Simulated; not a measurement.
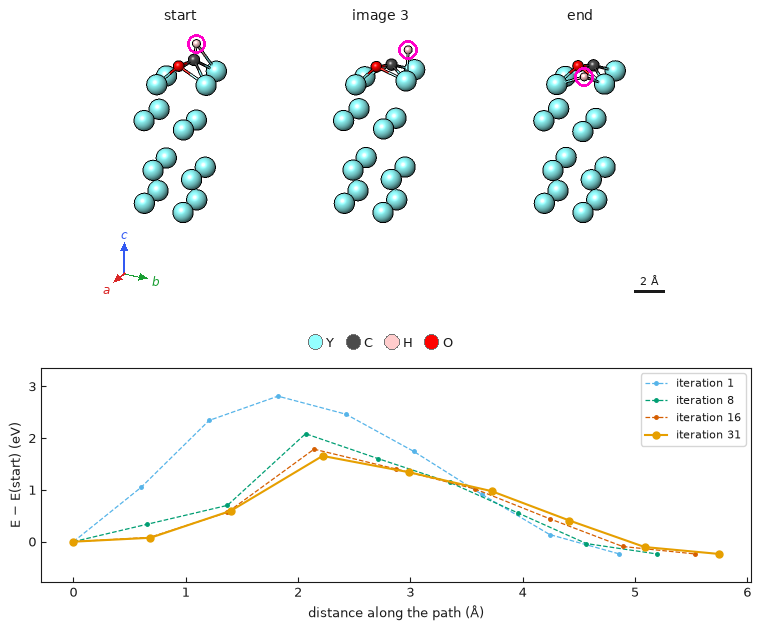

A search for the minimum-energy path of HCO on Y(0001) (19 atoms in the cell) by the nudged elastic band. Images are numbered from 0 (start) to 8 (end). The plot follows the band through its iterations. Style: ball-and-stick. Shown: the simulation cell, with the vacuum cut short (origin moved), slightly off an axis. The moving atom is ringed, with any periodic copies. Bonds to atoms that aren't drawn are left out.

Computed with DFT PBE, scalar-relativistic, plane waves, PAW. Settings: plane-wave cutoff 420 eV; k-point mesh 3 × 3 × 1; Gaussian smearing 0.05 eV; 4 atoms held fixed; 7 movable images; climbing image; force threshold 0.03 eV/Å; iteration limit 31; spring constant 2.0 eV/Å²; optimiser L-BFGS; starting path by image-dependent pair potential.

**How did the profile develop, and is the result final?**

The result isn't final. The band hadn't converged when the run stopped after 31 iterations. The barrier read from it is provisional: over the last two iterations the highest image moved from 1.67 eV to 1.66 eV. The first iteration put the highest image at 2.81 eV. Forward barrier 1.66 eV, backward barrier 1.89 eV, with image 3 at the top; the reaction energy is −0.24 eV.

Limits of the set-up: the periodic images lie only 7.3 Å apart, so the values are limited by the cell's size.

Run time: the PBE path search behind this (19 atoms in its input) lasted 43 min of wall time on 4 threads of Intel Xeon Platinum 8259CL (Skylake/Cascade Lake), with a peak memory of 4.3 GiB. Command: `dft run input.yaml --threads 4 --pin off --max-ram 10240MiB --backend cpu --events-out ev --progress --plain --runs-dir out`. The host was shared, and the program was a development build.
